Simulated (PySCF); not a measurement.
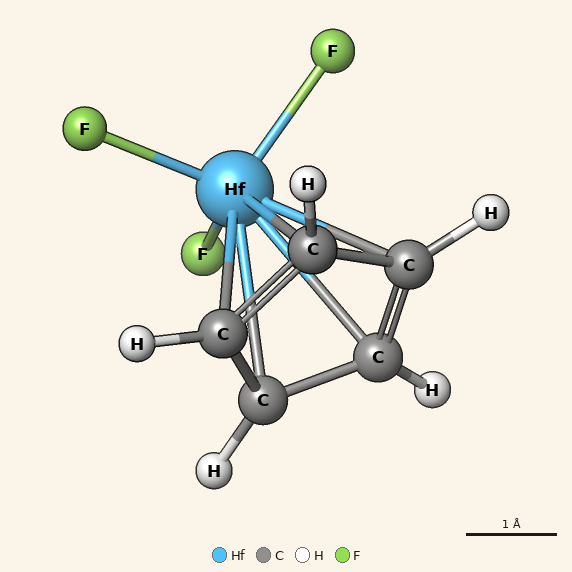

The picture shows a molecular structure as a ball-and-stick model. Multiple sticks mark multiple bonds (one Kekulé form).

The species is neutral and a spin singlet. The computed structure is the end point of a PBE0-D3(BJ)/def2-SVP optimisation. No frequency run is at hand to confirm it as a minimum.

Description:

The molecule is C₅H₅F₃Hf. Its SMILES string is `[F][Hf+]1234([F])([F])<-[cH]5[cH]->1[cH]->2[cH-]->3[cH]->45`.

Cost: the PBE0-D3(BJ)/def2-SVP geometry optimisation behind this (14 atoms in its input) took 3.9 min (wall time) on one thread of Arm Neoverse V1, with a peak memory of 0.7 GiB. The host was shared, so the time is rough.
